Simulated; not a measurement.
# Single-point calculation, with input and output: PtBr

- system: PtBr (P6₃mc, 4 atoms in the cell)
- method: DFT PBE, scalar-relativistic, plane waves, PAW, spin-polarised

The structure was made by swapping elements on the sites of another compound; it need not be a known phase. It belongs to a series of runs on one base structure; here: wurtzite type (P6_3mc, No. 186). Figures and captions count atoms from 1; the log counts them from 0 in places.

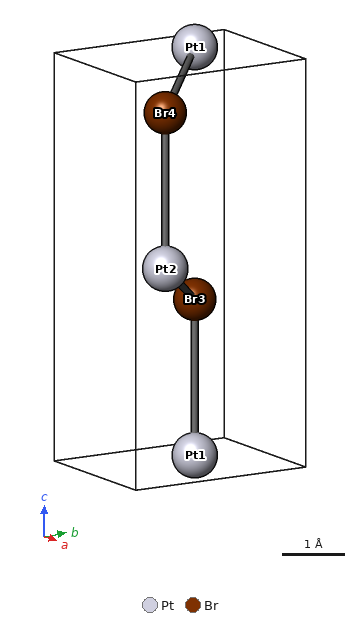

The input geometry (ball-and-stick view of the cell of the calculation, seen slightly off an axis; atoms are numbered from 1 in the order of the input). Near neighbours in the crystal (not all of them lie inside the picture): Pt has 4 Br at 2.52 to 2.54 Å; Br has 4 Pt at 2.52 to 2.54 Å.

## Results in brief

```json
{"quantity": "outcome", "value": "converged"}
{"quantity": "space group (tolerance 0.01 Å)", "value": "P6₃mc (186)"}
{"quantity": "electrons treated", "value": "50"}
{"quantity": "free energy", "value": "−30609.7576 eV"}
{"quantity": "Fermi energy", "value": "9.500 eV"}
{"quantity": "gap on the k-point mesh", "value": "none (metallic)"}
{"quantity": "net moment of the cell", "value": "0.00 μB"}
{"quantity": "integrated absolute moment", "value": "0.00 μB"}
{"quantity": "pressure", "value": "2.96 GPa"}
{"quantity": "largest force (length of the vector)", "value": "0.188 eV/Å"}
{"quantity": "hardware", "value": "1 thread of AMD EPYC (Zen 5), 24 GiB of memory available, shared host"}
{"quantity": "wall time", "value": "6.1 s"}
{"quantity": "peak memory", "value": "0.43 GiB"}
```

Warnings of the run: some starting moments were not kept. Spin–orbit coupling is left out, which matters for Pt.

## Input
```yaml
crystal:
  lattice:
    - [4.1438261752, 0.0, 0.0]
    - [-2.0719130875, 3.5886587366, 0.0]
    - [0.0, 0.0, 6.6361947187]
  atoms:
    - { symbol: Pt, position: [0.3333333333, 0.6666666667, 0.0], spin: 1.0 }
    - { symbol: Pt, position: [0.6666666667, 0.3333333333, 0.5], spin: 1.0 }
    - { symbol: Br, position: [0.3333333333, 0.6666666667, 0.3821] }
    - { symbol: Br, position: [0.6666666667, 0.3333333333, 0.8821] }
basis:
  ecutwfc: 420
kpoints:
  mp_grid: { grid: [6, 6, 4] }
hamiltonian:
  xc: pbe
scf:
  occupations: { method: gaussian, width: 0.1 }
  lower_state_search: "off"
output:
  forces: true
  stress: true
  eigenvalues: true
  populations: true
magnetization:
  spin_polarized: true
```

Run as:
```bash
dft run input.yaml --threads 1 --pin off --max-ram 2560MiB --backend cpu --events-out ev --progress --plain --runs-dir out
```

## Log
```
Engine: dft, x86_64-unknown-linux-gnu
Pseudopotentials: kind: paw
Pseudopotential: Pt, paw, valence charge 18, recommended cutoff 420 eV (normal), Pt.paw
Pseudopotential: Br, paw, valence charge 7, recommended cutoff 420 eV (normal), Br.paw
Functional definition: PBE
  parameter kappa = 0.804
  parameter beta = 0.06672455060314922
  exchange = pbe_x(kappa = kappa, mu = beta*pi^2/3)
  correlation = pbe_c(beta = beta)
Crystal: 4 atoms, lattice volume = 98.685 Å³
Basis set: ecut = 420 eV, 1907 PW (Γ), exchange–correlation on 60×60×90 points (8 copies of the dense FFT grid, shifted against one another)
Bands: 32, of which v1, the nominal top of the filled ones, is band 25 counted from 1 (24 counted from 0)
Symmetry: 12 space group operations
Space group: P63mc (ITA 186), of the structure as read, at distance tolerance 4.6e-5 Å
Magnetic group: BNS 186.203 (UNI 1433), of the structure as read, at distance tolerance 4.6e-5 Å
k-points: 21 of 144 (time reversal used)
Non-local potential: Pt, projectors of the file, l = 0: 3, l = 1: 2, l = 2: 2, l = 3: 1
Non-local potential: Br, projectors of the file, l = 0: 2, l = 1: 2, l = 2: 2
PAW form: soft (Blöchl's): semilocal exchange-correlation on the pseudo side does not see the compensation charge
PAW one-centre angular grid: Pt, 590 points (default); XC on 64 Gauss nodes
PAW one-centre angular grid: Br, 110 points (default); XC on 64 Gauss nodes
Initial density: superposition of atomic densities (chi_scale 0.1, normalization cell)
Starting moments: Σ|m| = 2 μB on 2 of 4 sites
Initial wavefunctions: pseudopotential atomic-orbital guess
Functional: x = pbe(κ = 0.804, μ = 0.2195149727645171), c = pbe(β = 0.06672455060314922)
iter 1 solved again at ethr=7.08e-4 eV; its pass at ethr=3.10e-3 eV (dr2=3.54e-1 eV) is discarded
SCF iter   1: F=—  HF=-30609.662343 eV  |F-HF|=—  |Δ(HF+E_count)|=         —  Δρ=3.07e-2 (↑3.07e-2 ↓2.39e-2)  dr2=3.61e-1  dr2_m=5.65e-1  M=0.770 μB ∫|m|=0.779 μB  β_m=0.30  ethr=7.08e-4  ⟨swp⟩=1.0  Hψ=7354  notcnv=0
preconditioner: auto → Kerker (q_TF=auto, 2.436 Å⁻¹)  [metal: Δε(μ)=0.013 eV  Ē_g=9.294 eV  σ=0.100 eV  W_gap=0.07  n_scr=22 (ndim 8)  ℏωp=21.8 eV  f_vac=0.062  D(μ)=4.43/eV (n_scr^D=36)]
spin=Collinear: Kerker preconditioning applied to the charge; magnetization (m = ρ↑ − ρ↓) channel mixes plain (no charge-response kernel on spin).
SCF iter   2: F=—  HF=-30609.686809 eV  |F-HF|=—  |Δ(HF+E_count)|=   2.45e-2  Δρ=2.29e-2 (↑2.29e-2 ↓1.90e-2)  dr2=1.88e-1  dr2_m=3.36e-1  M=0.633 μB ∫|m|=0.644 μB  β_m=0.30  ethr=7.08e-4  ⟨swp⟩=1.2  Hψ=1369  notcnv=0
SCF iter   3: F=—  HF=-30609.684955 eV  |F-HF|=—  |Δ(HF+E_count)|=   1.85e-3  Δρ=1.61e-2 (↑1.38e-2 ↓1.61e-2)  dr2=1.45e-2  dr2_m=2.00e-1  M=0.528 μB ∫|m|=0.539 μB  β_m=0.30  ethr=3.76e-4  ⟨swp⟩=2.3  Hψ=2282  notcnv=0
SCF iter   4: F=—  HF=-30609.709274 eV  |F-HF|=—  |Δ(HF+E_count)|=   2.43e-2  Δρ=1.17e-2 (↑1.17e-2 ↓1.15e-2)  dr2=1.50e-3  dr2_m=1.21e-1  M=0.439 μB ∫|m|=0.449 μB  β_m=0.30  ethr=2.89e-5  ⟨swp⟩=2.2  Hψ=2139  notcnv=0
SCF iter   5: F=—  HF=-30609.725765 eV  |F-HF|=—  |Δ(HF+E_count)|=   1.65e-2  Δρ=9.13e-3 (↑9.13e-3 ↓9.11e-3)  dr2=4.78e-4  dr2_m=7.51e-2  M=0.363 μB ∫|m|=0.374 μB  β_m=0.30  ethr=3.00e-6  ⟨swp⟩=2.0  Hψ=1974  notcnv=0
SCF iter   6: F=—  HF=-30609.736739 eV  |F-HF|=—  |Δ(HF+E_count)|=   1.10e-2  Δρ=7.27e-3 (↑7.27e-3 ↓7.13e-3)  dr2=6.90e-5  dr2_m=4.69e-2  M=0.301 μB ∫|m|=0.312 μB  β_m=0.30  ethr=9.56e-7  ⟨swp⟩=2.0  Hψ=2046  notcnv=0
SCF iter   7: F=—  HF=-30609.743597 eV  |F-HF|=—  |Δ(HF+E_count)|=   6.86e-3  Δρ=5.75e-3 (↑5.71e-3 ↓5.75e-3)  dr2=3.40e-5  dr2_m=2.97e-2  M=0.250 μB ∫|m|=0.260 μB  β_m=0.30  ethr=1.38e-7  ⟨swp⟩=2.0  Hψ=2149  notcnv=0
SCF iter   8: F=—  HF=-30609.748141 eV  |F-HF|=—  |Δ(HF+E_count)|=   4.54e-3  Δρ=4.58e-3 (↑4.56e-3 ↓4.58e-3)  dr2=6.14e-6  dr2_m=1.89e-2  M=0.208 μB ∫|m|=0.218 μB  β_m=0.30  ethr=6.81e-8  ⟨swp⟩=2.3  Hψ=2501  notcnv=0
Mixer restart at iter 8: flushing history
spin-set hold released at iteration 8 (site moments contracting): the magnetisation degrees of freedom join the quasi-Newton model from the next iteration; the mixer history was flushed
SCF iter   9: F=—  HF=-30609.751145 eV  |F-HF|=—  |Δ(HF+E_count)|=   3.00e-3  Δρ=3.67e-3 (↑3.66e-3 ↓3.67e-3)  dr2=7.40e-6  dr2_m=1.21e-2  M=0.174 μB ∫|m|=0.183 μB  β_m=0.55  ethr=1.23e-8  ⟨swp⟩=3.0  Hψ=2725  notcnv=0
SCF iter  10: F=—  HF=-30609.757074 eV  |F-HF|=—  |Δ(HF+E_count)|=   5.93e-3  Δρ=7.77e-4 (↑7.77e-4 ↓7.63e-4)  dr2=7.43e-7  dr2_m=5.36e-4  M=0.050 μB ∫|m|=0.055 μB  β_m=0.82  ethr=1.23e-8  ⟨swp⟩=4.2  Hψ=4190  notcnv=0  defer=1
SCF iter  11: F=—  HF=-30609.757545 eV  |F-HF|=—  |Δ(HF+E_count)|=   4.71e-4  Δρ=1.62e-4 (↑1.53e-4 ↓1.62e-4)  dr2=2.46e-7  dr2_m=2.23e-5  M=0.012 μB ∫|m|=0.014 μB  β_m=0.91  ethr=1.49e-9  ⟨swp⟩=4.4  Hψ=4383  notcnv=0  defer=1
SCF iter  12: F=—  HF=-30609.757583 eV  |F-HF|=—  |Δ(HF+E_count)|=   3.75e-5  Δρ=1.99e-5 (↑1.99e-5 ↓1.61e-5)  dr2=2.42e-7  dr2_m=2.42e-7  M=0.001 μB ∫|m|=0.001 μB  β_m=0.96  ethr=4.92e-10  ⟨swp⟩=4.0  Hψ=3958  notcnv=0  defer=1
iter 13 did not close the SCF: its close was put off for a magnetic moment that had not settled (scf_convergence_deferred on its scf_iter line)
SCF iter  13: F=-30609.757583 eV  HF=-30609.757583 eV  |F-HF|=1.29e-8  |Δ(HF+E_count)|=   4.74e-7  Δρ=6.48e-6 (↑6.48e-6 ↓5.59e-6)  dr2=5.72e-8  dr2_m=2.26e-8  M=0.000 μB ∫|m|=0.000 μB  β_m=0.96  ethr=2.00e-10  ⟨swp⟩=5.1  Hψ=6252  notcnv=0
iter 14 did not close the SCF: its close was put off for a magnetic moment that had not settled (scf_convergence_deferred on its scf_iter line)
SCF iter  14: F=-30609.757583 eV  HF=-30609.757583 eV  |F-HF|=6.04e-10  |Δ(HF+E_count)|=   4.04e-8  Δρ=1.17e-6 (↑7.86e-7 ↓1.17e-6)  dr2=1.08e-9  dr2_m=4.64e-10  M=0.000 μB ∫|m|=0.000 μB  β_m=0.98  ethr=1.14e-10  ⟨swp⟩=2.0  Hψ=4476  notcnv=0
SCF iter  15: F=-30609.757583 eV  HF=-30609.757583 eV  |F-HF|=1.75e-10  |Δ(HF+E_count)|=   1.12e-9  Δρ=2.30e-7 (↑2.30e-7 ↓1.89e-7)  dr2=9.32e-11  dr2_m=2.78e-11  M=0.000 μB ∫|m|=0.000 μB  ethr=2.16e-12  ⟨swp⟩=1.0  Hψ=3571  notcnv=0
WARN: the starting moments were not kept: the SCF closed with an absolute magnetisation of 9.5e-6 μB, where they sum to 2 μB in size (2 sites). That is at most 0.1 of that sum. Measured as dr2_m measures the in/out step, that magnetisation stands 6.1e-12 eV from none, at or under the dr2_threshold of 1.0e-7 eV: it is no larger than a step whose dr2_m would equal this threshold. The system may hold no moment; this SCF shows only that its start led to no more than that. To try another start: raise the starting moments (crystal.atoms[].spin, magnetization.per_species, magnetization.initial_magnetization, or on a non-collinear deck that types none of these the spinor_matrix: blocks that start its atoms; where the total moment is fixed, keep their sum and leave initial_magnetization as it is; typed ones take the place of any that the run laid by itself, positive ones on a crystal's lanthanoids without a Hubbard term where scf.initial_density.shell_occupations: [] is typed) or, if the notice of its spin-set hold's release reads "site moments contracting" or "site moments show no strong build", lengthen the hold (scf.mixing.spin_hold: { on: { confirm: 4 } }). Each may lead to a state that holds a moment. A second SCF, from the converged charge density, with the starting moments and any scf.initial_density.shell_occupations laid on it anew, would have followed, and was not run: the deck does not ask for one (magnetization.retry_lost_moments is false, the default). To let it run, set magnetization.retry_lost_moments: true and run the deck again, where that key's refused combinations let it; where memory then withholds it, that run's warning says so.
SCF 1 converged in 15 iterations: F = -30609.757583 eV  dr2 = 9.32e-11
  greatest PAW one-centre occupation: 1.000 electrons in one spin orbital (limit 2), on the Pt atom at site 1 (counted from 0), in its partial waves of l = 0
```

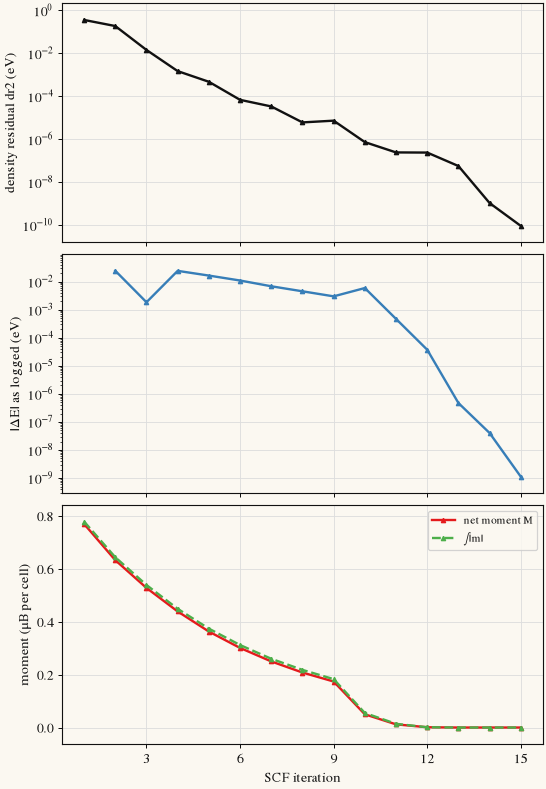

Convergence of the self-consistent field: density residual dr2, size of the energy change and magnetic moment against the SCF iteration. The residual falls almost steadily, with no more than small rises. The net moment goes from 0.8 to 0.0 μB per cell, and ∫|m| falls to zero.

```
SCF converged after 15 iterations
Magnetization: 0.0000 μB (25.0000 up, 25.0000 down)
Absolute magnetization: 0.0000 μB (∫|ρ↑−ρ↓|, with the PAW one-centre terms)
Spin contamination: 0.0000 ħ² per cell (⟨S²⟩ above its minimum at these occupations)
Per-site moments (μB) at R_I (Å): [(-2.1603850016853e-8, 1.038314728712914), (-2.160384994530209e-8, 1.038314728712914), (-6.957359505056815e-7, 1.038314728712914), (-6.957359506947549e-7, 1.038314728712914)]
Free energy (F): -30609.757583 eV
Harris-Foulkes:  -30609.757583 eV  (|F-HF|=1.75e-10)
Internal energy: -30609.739516 eV  (E = F + TS)
E sigma→0 (E₀):  -30609.748550 eV
Entropy (-TS):   -0.018067 eV (-4.517 meV/atom)
Fermi energy:    9.500409 eV
--- Per-component energies (eV) ---
  E_band       = -699.849175
  E_kinetic    = 1544.686737
  E_local      = -5668.413693  (includes V_loc(G=0)·N_el)
  E_nonlocal   = 545.471244
  E_hartree    = 2144.526018
  E_xc         = -1047.671957
  E_vxc        = -806.806969  (∫ρ·V_xc dr)
  E_paw        = -23404.790675  (= ΣΔE_a)
  E_vpaw       = -603.839066  (= ΣTr[D̂ρ^β])
  E_aug_tail   = 0.000433  (compensation charges beyond the density's cutoff)
  E_ewald      = -4723.547625
  E_smearing   = -0.018067  (= −TS)
  E_closure    = 0.000000  (closes the sum)
  Σ components = -30609.757583   (vs F -30609.757583, Δ=0.00e0)
--- Forces (eV/Å), atoms counted from 1 ---
  atom   1  Pt     0.00000000    -0.00000000     0.18781761
  atom   2  Pt    -0.00000000     0.00000000     0.18781761
  atom   3  Br    -0.00000000     0.00000000    -0.18781780
  atom   4  Br    -0.00000000    -0.00000000    -0.18781780
  max |Σ_I F_I| component: 3.69e-7 eV/Å
--- Stress (GPa, compression-positive) ---
        2.685359      -0.000000       0.000000
        0.000000       2.685359      -0.000000
        0.000000       0.000000       3.523954
  P = ⅓ Tr σ = 2.9649 GPa (29.649 kbar)
--- Band table (eV; the first three rows and the last of 42) ---
  k-point 0 ↑: bands = ["-87.8328", "-87.8328", "-42.1522", "-42.1522", "-42.1514", "-42.1514", "-42.1386", "-42.1343", "-7.6898", "-7.3269", "2.9692", "3.5945", "3.5945", "3.7451", "3.7616", "3.7616", "7.1123", "7.1123", "7.5680", "7.5680", "7.6671", "9.0555", "9.5654", "9.5654", "10.2668", "10.7104", "10.7104", "11.2039", "16.0229", "16.0229", "16.3446", "16.4750"]
  k-point 1 ↑: bands = ["-87.8328", "-87.8328", "-42.1521", "-42.1521", "-42.1515", "-42.1515", "-42.1379", "-42.1349", "-7.6373", "-7.3805", "3.0032", "3.5407", "3.6121", "3.6121", "3.7298", "3.7298", "7.1946", "7.1946", "7.5246", "7.5246", "8.0608", "9.1448", "9.6944", "9.6944", "10.4612", "10.5070", "10.5070", "11.1392", "15.5789", "15.7928", "16.1278", "16.1278"]
  k-point 2 ↑: bands = ["-87.8328", "-87.8328", "-42.1518", "-42.1518", "-42.1518", "-42.1518", "-42.1364", "-42.1364", "-7.5095", "-7.5095", "3.1924", "3.1924", "3.6640", "3.6640", "3.6640", "3.6640", "7.3776", "7.3776", "7.3776", "7.3776", "8.8235", "8.8235", "10.0653", "10.0653", "10.0653", "10.0653", "10.9076", "10.9076", "15.0486", "15.0486", "16.4255", "16.4255"]
  k-point 20 ↓: bands = ["-87.8328", "-87.8328", "-42.1544", "-42.1544", "-42.1535", "-42.1535", "-42.1360", "-42.1360", "-7.2442", "-7.2442", "2.8773", "2.8773", "3.6734", "3.6734", "4.1568", "4.1568", "7.0205", "7.0205", "7.5434", "7.5434", "8.0611", "8.0611", "8.1756", "8.1756", "8.9772", "8.9772", "13.4037", "13.4037", "15.1725", "15.1725", "15.7603", "15.7603"]
--- Löwdin populations: 4 sites ---
  site symbol       q [e]    m [muB]
     0     Pt     17.8157     0.0000
     1     Pt     17.8157     0.0000
     2     Br      6.9607    -0.0000
     3     Br      6.9607    -0.0000
  spilling = 0.008945 (of n_electrons = 50.000000)
```

## File populations.tsv
```
# site	symbol	l	j	q_up	q_dn
# orbitals = lowdin
# n_electrons = 50.000000
# spilling = 0.008945
0	Pt	0_5S	-	0.996963	0.996963
0	Pt	0_6S	-	0.334996	0.334995
0	Pt	1_5P	-	2.998985	2.998985
0	Pt	2_5D	-	4.576891	4.576891
1	Pt	0_5S	-	0.996963	0.996963
1	Pt	0_6S	-	0.334996	0.334995
1	Pt	1_5P	-	2.998985	2.998985
1	Pt	2_5D	-	4.576891	4.576891
2	Br	0_4S	-	0.953586	0.953586
2	Br	1_4P	-	2.526765	2.526766
3	Br	0_4S	-	0.953586	0.953586
3	Br	1_4P	-	2.526765	2.526766
```

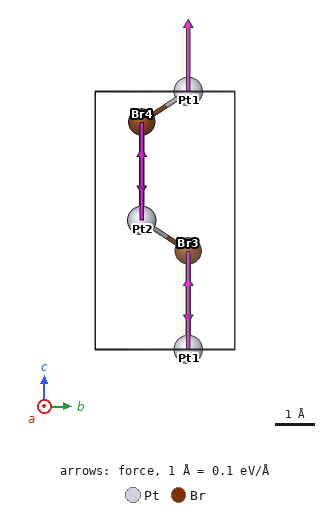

Forces on the atoms as pink arrows (ball-and-stick view of the cell of the calculation, along the a axis; atoms are numbered from 1 in the order of the input). The largest act on Br3, Br4 (0.19 eV/Å); Pt1, Pt2 (0.19 eV/Å). The geometry is not a stationary point of this energy.

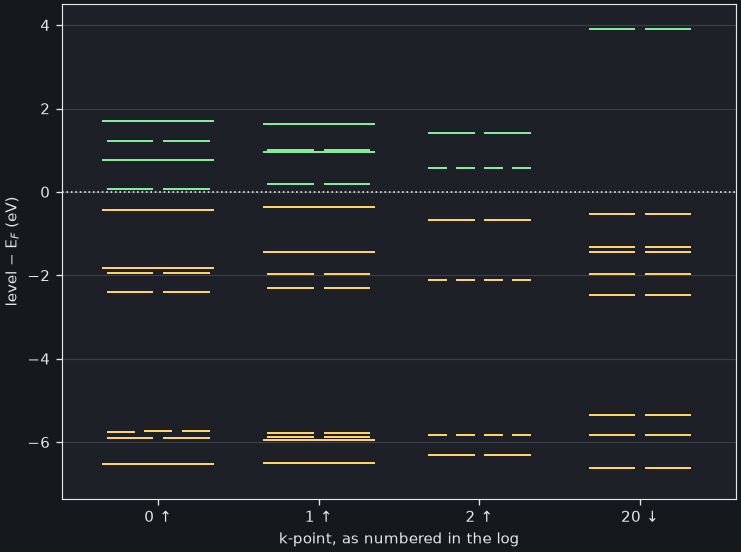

Kohn–Sham levels near the Fermi level (dotted) at the few k-points that the log prints; levels within 0.02 eV of each other stand side by side. The system is metallic on the full mesh.
